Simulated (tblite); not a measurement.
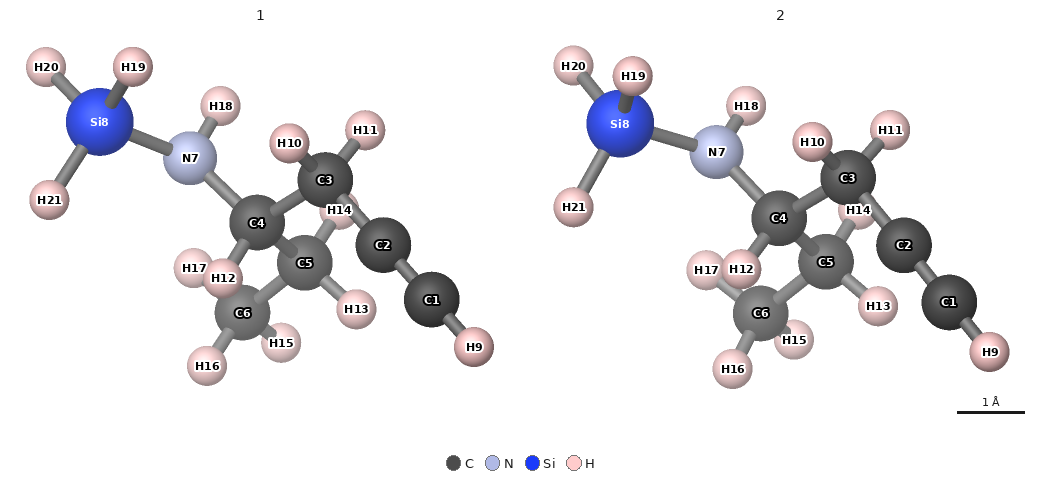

Two geometries of C6H13NSi, drawn at one scale. One is the start of a relaxation, the other its converged end. A ball-and-stick model, seen from a free direction.

These are results of GFN2-xTB geometry optimisation, gas phase in tblite, not measurements. 

Question: Which one is relaxed?

Answer: Structure 2 is the relaxed one. The largest move after the best rigid fit is that of H19, 0.36 Å. By element the largest moves are H 0.36 Å, N 0.13 Å, C 0.11 Å, Si 0.04 Å. Among the contacts that change: C4–N7 1.469 → 1.441 Å, C1–C2 1.218 → 1.197 Å, C4–H12 1.114 → 1.095 Å, N7–Si8 1.698 → 1.715 Å. Bond angles that change, for instance: Si8–N7–H18 109.5° → 118.4°, N7–Si8–H19 107.3° → 115.5°, N7–Si8–H20 107.2° → 104.2°. The energy falls by 18.8 kJ/mol in 85 geometry steps. Cost: 1.1 s on 1 thread of Arm Neoverse N1, on a shared host.
